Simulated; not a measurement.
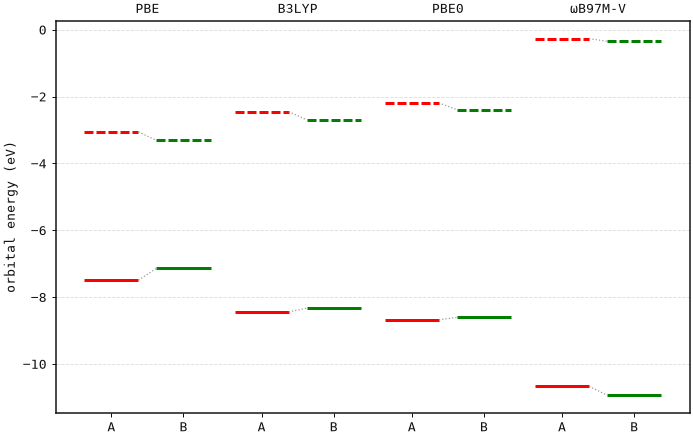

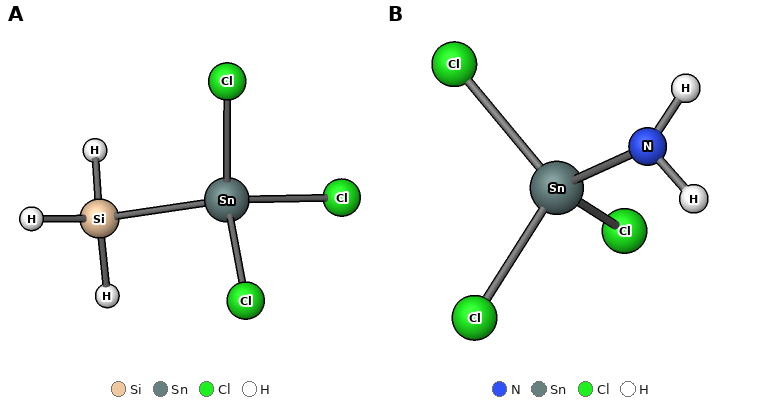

One change: A, SnSiH₃Cl₃ (SMILES [SiH3][Sn]([Cl])([Cl])[Cl]), becomes B, SnNH₂Cl₃ (SMILES [NH2][Sn]([Cl])([Cl])[Cl]). SiH₃ on Sn is replaced by NH₂. HOMO (solid) and LUMO (dashed) computed in def2-TZVPP at PBE0-D4/def2-TZVP geometries, both minima by their frequencies, gas phase.

Q: What does the change do to HOMO and LUMO?

A: PBE: the HOMO rises by 0.36 eV, the LUMO falls by 0.25 eV, and the separation goes from 4.44 to 3.83 eV. B3LYP: the HOMO rises by 0.11 eV, the LUMO falls by 0.24 eV, and the separation goes from 5.99 to 5.64 eV. PBE0: the HOMO rises by 0.07 eV, the LUMO falls by 0.20 eV, and the separation goes from 6.49 to 6.21 eV. ωB97M-V: the HOMO falls by 0.26 eV, the LUMO falls by 0.08 eV, and the separation goes from 10.40 to 10.58 eV.

Q: Do the functionals agree on the effect?

A: Not on every direction; the HOMO shift lies between −0.26 and 0.36 eV and the LUMO shift between −0.25 and −0.08 eV, while the separations themselves differ by up to 6.8 eV between functionals.

Note: core potentials past krypton; spin-orbit coupling is left out, and with Sn it can shift these values.
